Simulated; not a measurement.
# Gap series from Pb(100) / 4.75 Å vacuum / Pb(100), part 2 of 2

The current across several gaps between the same faces, first Pb(100) / 4.75 Å vacuum / Pb(100).

unnamed code; plane-wave DFT, LDA, PAW files; density and current solved under bias between two reservoirs (Landauer), atoms on ideal sites; PAW set soft_1.

So far, I/V at the lowest positive bias, per cell (G₀): step 2 (the sweep at 4.75 Å) 0.263; step 3 (another cell, gap 6.5 A, plane to plane) 0.0143.

**4. The sweep at 3.25 Å, gap 3.25 A, plane to plane**

The gap changes to 3.25 Å.

The cell differs from the one that the last finished run ended in (c 65.057 → 61.807 Å).

input.yaml

```yaml
crystal:
  lattice:
    - [3.5007442523, 0.0, 0.0]
    - [0.0, 3.5007442523, 0.0]
    - [0.0, 0.0, 61.8072]
  atoms:
    - { symbol: Pb, position: [0.0, 0.0, 0.1132554136] }
    - { symbol: Pb, position: [0.5, 0.5, 0.1533057637] }
    - { symbol: Pb, position: [0.0, 0.0, 0.1933561139] }
    - { symbol: Pb, position: [0.5, 0.5, 0.233406464] }
    - { symbol: Pb, position: [0.0, 0.0, 0.2734568141] }
    - { symbol: Pb, position: [0.5, 0.5, 0.3135071642] }
    - { symbol: Pb, position: [0.0, 0.0, 0.3535575143] }
    - { symbol: Pb, position: [0.5, 0.5, 0.3936078645] }
    - { symbol: Pb, position: [0.0, 0.0, 0.4336582146] }
    - { symbol: Pb, position: [0.5, 0.5, 0.4737085647] }
    - { symbol: Pb, position: [0.5, 0.5, 0.5262914353] }
    - { symbol: Pb, position: [0.0, 0.0, 0.5663417854] }
    - { symbol: Pb, position: [0.5, 0.5, 0.6063921355] }
    - { symbol: Pb, position: [0.0, 0.0, 0.6464424857] }
    - { symbol: Pb, position: [0.5, 0.5, 0.6864928358] }
    - { symbol: Pb, position: [0.0, 0.0, 0.7265431859] }
    - { symbol: Pb, position: [0.5, 0.5, 0.766593536] }
    - { symbol: Pb, position: [0.0, 0.0, 0.8066438861] }
    - { symbol: Pb, position: [0.5, 0.5, 0.8466942363] }
    - { symbol: Pb, position: [0.0, 0.0, 0.8867445864] }
kpoints:
  mp_grid: { grid: [6, 6, 1] }
hamiltonian:
  xc: lda
  pseudopotentials: { kind: paw, paw: { folder: soft_1 }, xc_functional: pbe }
scf:
  occupations: { method: fermi_dirac, width: 0.1 }
  max_iter: 80
output:
  current_voltage:
    leads: [[4, 6], [14, 16]]
    bias: [0.6]
    kmesh: [16, 16]
    de: 0.036
    electrode_ends: [9, 10]
  write_potential: true
  write_density: true
  volumetric_format: npy
```

Started as:

```sh
dft run input.yaml --threads 4 --pin off --max-ram 15360MiB --backend cpu --events-out ev --progress --plain --runs-dir out
```

Numbers of over 12 decimals in the logs are rounded to 6 here.

Output:

```text
[...]
Crystal: 20 atoms, lattice volume = 757.460 Å³
Basis set: ecut = 420 eV, 14755 PW (Γ)
Bands: 168, of which v1, the nominal top of the filled ones, is band 140 counted from 1 (139 counted from 0)
Symmetry: 16 space group operations
[...]
k-points: 10 of 36
[...]
k-point 2: bands = [... 136 lower, 7.0963, 7.2946, 7.3371, 7.7699, 7.9959, 8.2878, 8.4058, 8.7855, ... 24 higher]
  k-point 9: bands = [... 136 lower, 6.1726, 6.1726, 6.3012, 6.3012, 6.8133, 6.8133, 6.9878, 6.9878, ... 24 higher]
--- Current–voltage curve ---
[...]
electrodes : end at 29.28 and 32.53 Å
  density    : 212 bands, filled at a thermal energy of 1.000e-1 eV; current at 300 K
[...]
At 0 V the conductance is 8.3919e-5 S, 6.8476e14 S/m².
[key lines of the parts left out:]
SCF converged after 8 iterations
Free energy (F): -232081.197175 eV
Fermi energy:    7.905622 eV
```

Wall time 7.1 min (4 threads of Arm Neoverse V2, shared host); peak memory 4.2 GiB.

This step gave:

```
free energy                               : -232081.1972 eV
energy at zero smearing                   : -232080.9555 eV
Fermi energy                              : 7.906 eV
conductance at 0 V                        : 6.85e14 S/m²
conductance at 0 V per cell               : 1.083 G₀
current at 0.6 V                          : 4.78e-5 A
voltage drop at 0.6 V                     : 0.3373 V
I/V at the lowest positive bias, per cell : 1.027 G₀
```

Cell area 12.255 Å². The current through one cell, I by bias:

```csv
bias (V),"current through one cell, I (μA)"
0.000,0
0.600,47.8
```

I/V at 0.6 V is 1.027 G0 per cell, against 0.01428 at 6.5 Å.

By hand for the two widest gaps: β = ln(0.263/0.0143) / (6.5 − 4.75) Å = 1.67 Å⁻¹, and ħ²β²/8m = 0.9525 eV Å² × β² = 2.64 eV.

**5. All levels side by side**

Times are for 4 threads of Arm Neoverse V2, shared host. Results by setting:

```csv
no.,"gap (A, plane to plane)","I/V at the lowest positive bias, per cell (G₀)",current at 0.6 V (A),time,memory (GiB)
1,3.25,1.027,4.78e-5,7.1 min,4.2
2,4.75,0.2634,1.22e-5,7.1 min,4.9
3,6.5,0.01428,6.64e-7,7.3 min,4.5
```

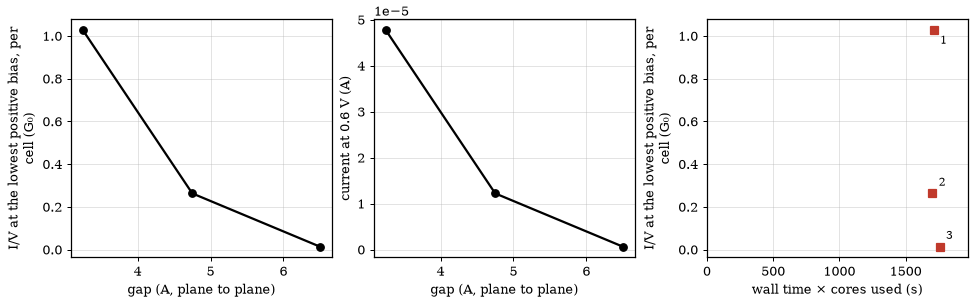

The series as plots; the last panel sets the first result against cost, with the runs numbered as in the table.

The runs together. Transmission per spin at 0 V, zone mean against energy, zero at the Fermi level:

```csv
energy (eV),3.25,4.75,6.5
-0.288,1.00,0.266,0.0127
-0.252,1.02,0.272,0.0132
-0.216,1.04,0.273,0.0133
-0.180,1.05,0.276,0.0136
-0.144,1.06,0.281,0.0140
-0.108,1.07,0.284,0.0143
-0.072,1.07,0.286,0.0146
-0.036,1.08,0.287,0.0148
0.000,1.09,0.290,0.0151
0.036,1.10,0.291,0.0154
0.072,1.08,0.294,0.0158
0.108,1.08,0.298,0.0161
0.144,1.07,0.312,0.0165
0.180,1.08,0.342,0.0178
0.216,1.09,0.320,0.0193
0.252,1.10,0.321,0.0225
0.288,1.10,0.323,0.0516
```

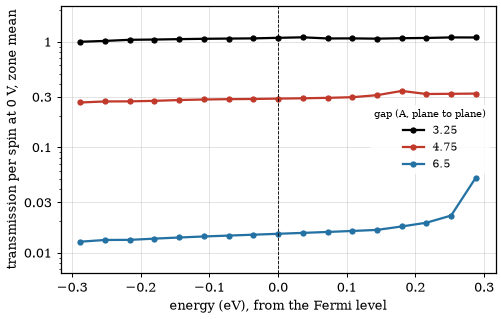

Transmission per spin at 0 V, zone mean against energy.

**6. Results**

* I/V at 0.6 V, gap 3.25 Å: 1.027 G0 per cell
* I/V at 0.6 V, gap 4.75 Å: 0.2634 G0 per cell
* I/V at 0.6 V, gap 6.5 Å: 0.01428 G0 per cell
* decay constant β over all gaps: 1.33 Å⁻¹
* decay constant β between the two widest gaps: 1.67 Å⁻¹
* apparent barrier ħ²β²/8m from the widest gaps: 2.64 eV

What this shows: Between the two widest gaps the current (at 0.6 V) falls by a factor of 5.3 per ångström (β = 1.7 Å⁻¹), an apparent barrier of 2.6 eV. The gaps are counted from plane to plane of nuclei. Over all gaps β is 1.3 Å⁻¹, lower, since the current saturates towards contact (1.0 G0 per cell at 3.25 Å). An apparent barrier under the work function is expected while the two surface potentials overlap. At 0.6 V the share of the bias that falls between the cuts in the two leads rises from 56 % at 3.25 Å to 99.1 % at 6.5 Å. On every other k-point the current at 3.25 Å differs by up to 5.9 % (at 0.6 V), a sign, though no proof, that the mesh serves. Spin-orbit coupling is left out, which matters for Pb.

[Logs are printed without paths, hosts, clocks, repeated set-up lines and the standing remarks that a program may print on its own settings, such as how far it seeks lower states.]

[Hosts, paths, dates, database ids (printed as entryN), source tags and the programs' standing remarks are cut or masked in the printed files.]
